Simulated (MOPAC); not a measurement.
**AlHSeCl2 (SMILES [Cl][Al]([Cl])[SeH]): PM6-D3H4**

What is the adiabatic ionisation energy of AlHSeCl2 at PM6-D3H4? 

Program for the calculation: MOPAC 23.2.5.

1 further run of the same task is left out (it didn't finish).

**1. The structure to begin with**

AlHSeCl2: 5 atoms, total charge 0, spin state singlet. SMILES: `[Cl][Al]([Cl])[SeH]`. All atoms were displaced at random from a relaxed shape. The run starts from this shape.

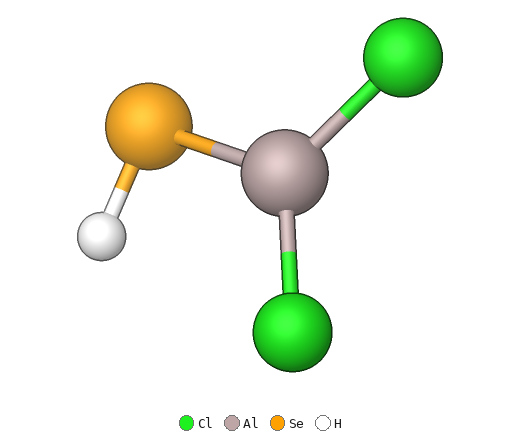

Viewed from a chosen angle; chlorine green, aluminium light grey, selenium orange, hydrogen white.

**2. A geometry optimisation at PM6-D3H4**

Contents of alcl2hse.mop:

```
MULLIK DISP BONDS CYCLES=300 GNORM=0.02 EF PM6-D3H4 AUX(PRECISION=9) THREADS=1
optimise of AlCl2HSe
[Cl][Al]([Cl])[SeH]
Cl    -1.131361    -1.391007     1.255644
Al     0.395573    -0.401024     0.217928
Cl     2.322422    -1.128914     0.264044
Se    -0.055446     1.456851    -1.055609
H     -1.460287     1.387263    -0.686423
```

Run with:

```console
$ mopac alcl2hse.mop
```

alcl2hse.out:

```text
MOPAC v23.2.5
PM6-D3H4 CALCULATION RESULTS
[...]
 *  GNORM      - EXIT WHEN GRADIENT NORM DROPS BELOW 0.020
[...]
           Empirical Formula: H Cl2 Al Se  =     5 atoms
      MOLECULAR POINT GROUP   :   Cs
[...]
 CYCLE:     1 TIME:   0.004 TIME LEFT:  2.00D  GRAD.:    29.271 HEAT: -104.9902
[...]
 CYCLE:    25 TIME:   0.004 TIME LEFT:  2.00D  GRAD.:     0.020 HEAT: -105.5969
[...]
     SCF FIELD WAS ACHIEVED
[...]
                              SUM =       -105.59688 KCAL/MOL = FINAL HEAT OF FORMATION
          TOTAL ENERGY            =       -719.54314 EV
          ELECTRONIC ENERGY       =      -1611.81952 EV
          CORE-CORE REPULSION     =        892.27638 EV
          COSMO AREA              =        139.39 SQUARE ANGSTROMS
          COSMO VOLUME            =        132.03 CUBIC ANGSTROMS
          GRADIENT NORM           =          0.01966          =       0.00879 PER ATOM
          IONIZATION POTENTIAL    =          9.557800 EV
          HOMO LUMO ENERGIES (EV) =         -9.558 -0.267
          NO. OF FILLED LEVELS    =         12
          MOLECULAR WEIGHT        =        177.8554         POINT GROUP:  Cs
[...]
                             CARTESIAN COORDINATES
   1   Cl       -1.089809975    -1.368959122     1.237929817
   2   Al        0.414394954    -0.402263064     0.187949925
   3   Cl        2.322581381    -1.182524084     0.311300654
   4   Se       -0.089143240     1.479495985    -1.060668447
   5    H       -1.506794033     1.380433043    -0.661747948
           Empirical Formula: H Cl2 Al Se  =     5 atoms
      MOLECULAR POINT GROUP   :   Cs
[...]
              NET ATOMIC CHARGES AND DIPOLE CONTRIBUTIONS
  ATOM NO.   TYPE          CHARGE      No. of ELECS.   s-Pop       p-Pop       d-Pop
    1         Cl          -0.290786        7.2908     1.98902     5.29784     0.00393
    2         Al           0.634820        2.3652     0.92715     1.39267     0.04536
    3         Cl          -0.266184        7.2662     1.98867     5.27367     0.00384
    4         Se          -0.172632        6.1726     1.98742     4.18522
    5          H           0.094782        0.9052     0.90522
 DIPOLE           X         Y         Z       TOTAL
 POINT-CHG.    -0.796     1.599    -0.976     2.035
 HYBRID        -0.263    -0.616     0.508     0.840
 SUM           -1.059     0.983    -0.468     1.518
[...]
 * JOB ENDED NORMALLY *
[...]
```

Wall time 0.12 s (1 thread of Arm Neoverse V2, shared host).

Step by step:

```tsv
step	energy from the first frame kept (eV)	largest force (eV/Å)
0	0.0000	0.7583
1	-0.0087	0.6335
2	-0.0170	0.1897
3	-0.0194	0.1432
4	-0.0227	0.1132
5	-0.0239	0.0793
6	-0.0251	0.1005
7	-0.0258	0.0769
8	-0.0260	0.0288
9	-0.0261	0.0199
10	-0.0261	0.0213
11	-0.0262	0.0259
12	-0.0262	0.0141
13	-0.0263	0.0100
14	-0.0263	0.0151
15	-0.0263	0.0140
16	-0.0263	0.0027
17	-0.0263	0.0023
18	-0.0263	0.0023
19	-0.0263	0.0022
20	-0.0263	0.0064
21	-0.0263	0.0045
22	-0.0263	0.0023
23	-0.0263	0.0006
24	-0.0263	0.0006
```

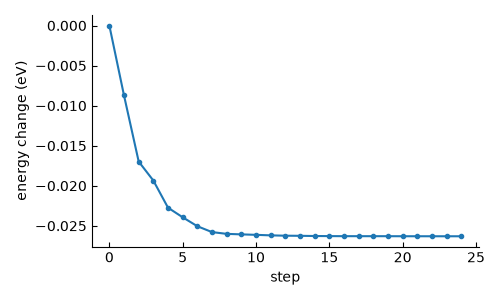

Energy along the run.

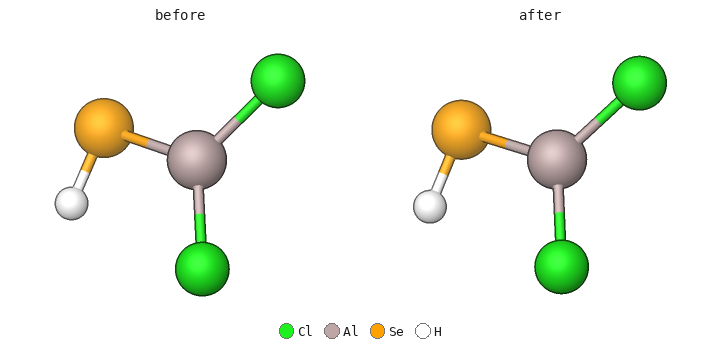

Before and after, at one scale.

After the run. Bond lengths: Cl1–Al2 2.074 Å, Al2–Cl3 2.065 Å, Al2–Se4 2.314 Å, Se4–H5 1.476 Å. Angles: Cl1–Al2–Cl3 117.6°, Cl1–Al2–Se4 119.6°, Cl3–Al2–Se4 122.7°, Al2–Se4–H5 90.5°.

**3. The doublet cation: a structure relaxation at PM6-D3H4**

Contents of calc.mop:

```
CHARGE=1 DOUBLET CYCLES=300 DISP UHF GNORM=0.05 PM6-D3H4 AUX(PRECISION=9) THREADS=1
job AlCl2HSe

Cl    -1.089810 1    -1.368959 1     1.237930 1
Al     0.414395 1    -0.402263 1     0.187950 1
Cl     2.322581 1    -1.182524 1     0.311301 1
Se    -0.089143 1     1.479496 1    -1.060668 1
H     -1.506794 1     1.380433 1    -0.661748 1
```

Run with:

```console
$ mopac calc.mop
```

calc.out:

```text
MOPAC v23.2.5
PM6-D3H4 CALCULATION RESULTS
[...]
 *  GNORM      - EXIT WHEN GRADIENT NORM DROPS BELOW 0.050
[...]
           Empirical Formula: H Cl2 Al Se  =     5 atoms
      MOLECULAR POINT GROUP   :   Cs
[...]
 CYCLE:     1 TIME:   0.012 TIME LEFT:  2.00D  GRAD.:   105.918 HEAT:  108.2210
[...]
 CYCLE:    25 TIME:   0.004 TIME LEFT:  2.00D  GRAD.:     0.047 HEAT:  102.2669
[...]
     SCF FIELD WAS ACHIEVED
[...]
                              SUM =        102.26685 KCAL/MOL = FINAL HEAT OF FORMATION
          TOTAL ENERGY            =       -710.52868 EV
          ELECTRONIC ENERGY       =      -1597.83461 EV
          CORE-CORE REPULSION     =        887.30593 EV
          COSMO AREA              =        140.10 SQUARE ANGSTROMS
          COSMO VOLUME            =        133.31 CUBIC ANGSTROMS
          GRADIENT NORM           =          0.04748          =       0.02123 PER ATOM
          IONIZATION POTENTIAL    =         15.373903 EV
          ALPHA SOMO LUMO (EV)    =        -15.621 -5.129
          BETA  SOMO LUMO (EV)    =        -15.374 -8.433
          NO. OF ALPHA ELECTRONS  =         12
          NO. OF BETA  ELECTRONS  =         11
          MOLECULAR WEIGHT        =        177.8554         POINT GROUP:  Cs
[...]
                             CARTESIAN COORDINATES
   1   Cl       -1.196640746    -1.299855568     1.214896889
   2   Al        0.444829920    -0.541103125     0.282990564
   3   Cl        2.392087203    -1.099699658     0.233267312
   4   Se       -0.080988050     1.458974590    -1.045639036
   5    H       -1.515076814     1.379362346    -0.687094812
           Empirical Formula: H Cl2 Al Se  =     5 atoms
      MOLECULAR POINT GROUP   :   Cs
[...]
              NET ATOMIC CHARGES AND DIPOLE CONTRIBUTIONS
  ATOM NO.   TYPE          CHARGE      No. of ELECS.   s-Pop       p-Pop       d-Pop
    1         Cl          -0.174710        7.1747     1.98914     5.18097     0.00460
    2         Al           0.728164        2.2718     0.89764     1.32763     0.04657
    3         Cl          -0.145081        7.1451     1.98884     5.15172     0.00452
    4         Se           0.469213        5.5308     1.98562     3.54516
    5          H           0.122414        0.8776     0.87759
 DIPOLE           X         Y         Z       TOTAL
 POINT-CHG.    -1.435     3.607    -2.297     4.511
 HYBRID        -0.400    -0.366     0.349     0.645
 SUM           -1.835     3.241    -1.948     4.203
[...]
                    (S**2)  =    0.758100
[...]
 * JOB ENDED NORMALLY *
[...]
```

Wall time 0.14 s (1 thread of Arm Neoverse V2, shared host).

Steps, from the record of the run:

```tsv
step	energy from the first frame kept (eV)	largest force (eV/Å)
0	0.0000	3.7246
1	-0.1885	0.8851
2	-0.2040	0.5115
3	-0.2208	0.3981
4	-0.2426	0.3722
5	-0.2528	0.1709
6	-0.2547	0.1106
7	-0.2558	0.1148
8	-0.2571	0.1137
9	-0.2578	0.0827
10	-0.2581	0.0274
11	-0.2581	0.0117
12	-0.2581	0.0090
13	-0.2581	0.0095
14	-0.2582	0.0055
15	-0.2582	0.0061
16	-0.2582	0.0044
17	-0.2582	0.0039
18	-0.2582	0.0058
19	-0.2582	0.0023
20	-0.2582	0.0012
21	-0.2582	0.0014
22	-0.2582	0.0015
23	-0.2582	0.0015
24	-0.2582	0.0013
```

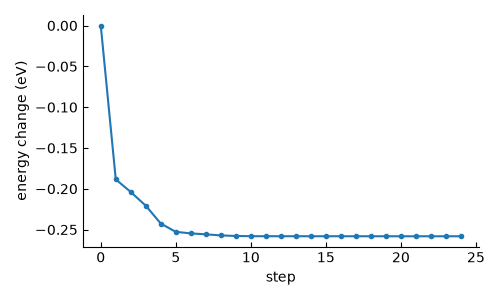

Energy along the run.

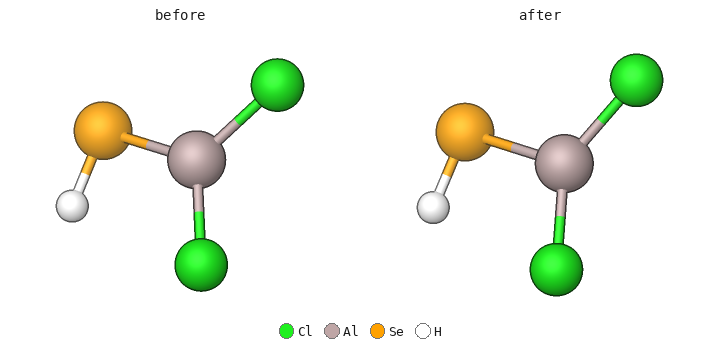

Before and after, at one scale.

After the run. Bond lengths: Cl1–Al2 2.034 Å, Al2–Cl3 2.026 Å, Al2–Se4 2.458 Å, Se4–H5 1.480 Å. Angles: Cl1–Al2–Cl3 133.1°, Cl1–Al2–Se4 112.2°, Cl3–Al2–Se4 114.6°, Al2–Se4–H5 91.9°.

**4. What came out**

Level: PM6-D3H4.

```
                                                               quantity            value
                               run 1, PM6-D3H4: total energy at the end     -26.44272 Eh
                                         run 1, PM6-D3H4: dipole moment           1.52 D
                                           run 1, PM6-D3H4: HOMO energy         -9.56 eV
                                           run 1, PM6-D3H4: LUMO energy         -0.27 eV
                                         run 1, PM6-D3H4: HOMO–LUMO gap          9.29 eV
                                     run 1, PM6-D3H4: dispersion energy     -1.29 kJ/mol
                                     run 1, PM6-D3H4: heat of formation  -105.6 kcal/mol
                                doublet cation: total energy at the end     -26.11145 Eh
                             doublet cation: HOMO energy (over α and β)        -15.37 eV
                             doublet cation: LUMO energy (over α and β)         -8.43 eV
                                      doublet cation: dispersion energy     -1.35 kJ/mol
                                      doublet cation: heat of formation   102.3 kcal/mol
                                                   doublet cation: ⟨S²⟩            0.758
adiabatic ionisation energy (to the doublet cation, no zero-point term)         9.014 eV
```

The adiabatic ionisation energy (to the doublet cation, no zero-point term) is 9.01 eV (208 kcal/mol). The optimisation (run 1, PM6-D3H4) took 24 steps and changed the energy by -0.026 eV. The optimisation (doublet cation) took 24 steps and changed the energy by -0.258 eV.
